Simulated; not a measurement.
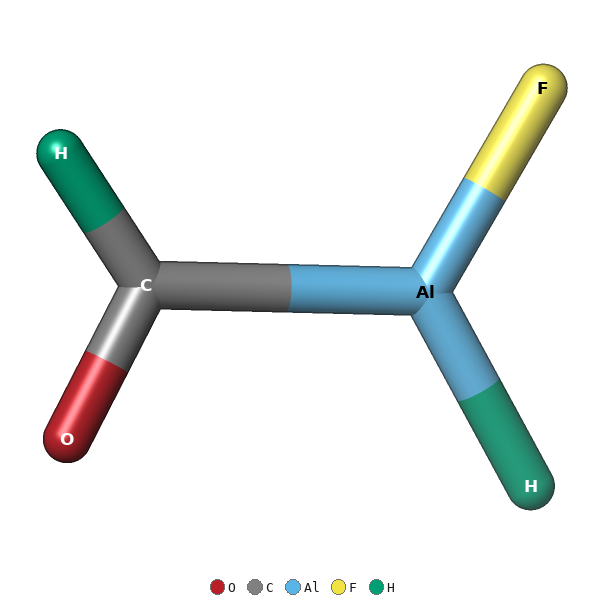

The structure as it stands in the input.

Input file:

```yaml
crystal:
  periodic: [false, false, false]
  atoms:
    - {symbol: O, position_ang: [-0.178606, 1.892492, -0.276571]}
    - {symbol: C, position_ang: [-0.146478, 0.771723, -0.734561]}
    - {symbol: Al, position_ang: [0.139032, -0.706243, 0.603300]}
    - {symbol: F, position_ang: [0.196012, -2.263575, 0.062592]}
    - {symbol: H, position_ang: [-0.274057, 0.641474, -1.836460]}
    - {symbol: H, position_ang: [0.306297, -0.399971, 2.135702]}
basis:
  gaussian: {orbitals: def2-SVP}
magnetization: {spin_polarized: true, initial_magnetization: 0}
hamiltonian: {xc: {name: revPBE}}
md: {timestep: 2 fs, n_steps: 30, ensemble: nvt_nose_hoover, temperature: 500, initial_velocities: maxwell_boltzmann, seed: 181}
```

It was started with:

```sh
dft run in.yaml --threads 2 --pin off --events-out ev --progress --plain --max-ram 4352MiB
```

What the program printed (its end):

```
mean field -12421.16532670 eV, -456.4694063880 hartree, gradient 2.3e-5 eV, S^2 0.000000; 2 other end points of the search recorded, 0 dependent functions left out
the calculation of the forces begins
reference -12421.16536908 eV, -456.4694079455 hartree; 19, 19 occupied and 51, 51 virtual orbitals, 758 factors
md step    30: t =    60.00 fs  T =   314.5 K  F+E_penalty+E_count = -12421.16532670 eV  E_kin = 0.162620 eV  conserved = -12421.02236462 eV  (41 SCF iters)
Total energy: -12421.16536908 eV, -456.4694079455 hartree
Atom 0 at    -0.344051     1.974855    -0.373478 Å, force    -0.058711     0.194192     0.305776 eV/Å
Atom 1 at    -0.020773     0.843256    -0.681005 Å, force     0.254173    -0.548693     0.324799 eV/Å
Atom 2 at     0.254067    -0.732704     0.662879 Å, force    -0.784373    -0.455607     0.654878 eV/Å
Atom 3 at     0.086875    -2.329863     0.011592 Å, force     0.270626     0.992313     0.357386 eV/Å
Atom 4 at     0.070441     0.561965    -1.757756 Å, force     0.024339    -0.004386    -0.754641 eV/Å
Atom 5 at     0.067683    -0.522417     2.323421 Å, force     0.293947    -0.177820    -0.888197 eV/Å
Dipole moment:     0.250242    -0.049887    -0.073363 e Å
```

Self-consistency was reached.

The run behind this (6 atoms in its input) took 42 s of wall time on 2 threads of Arm Neoverse V1. The host was shared, and the program was a development build.
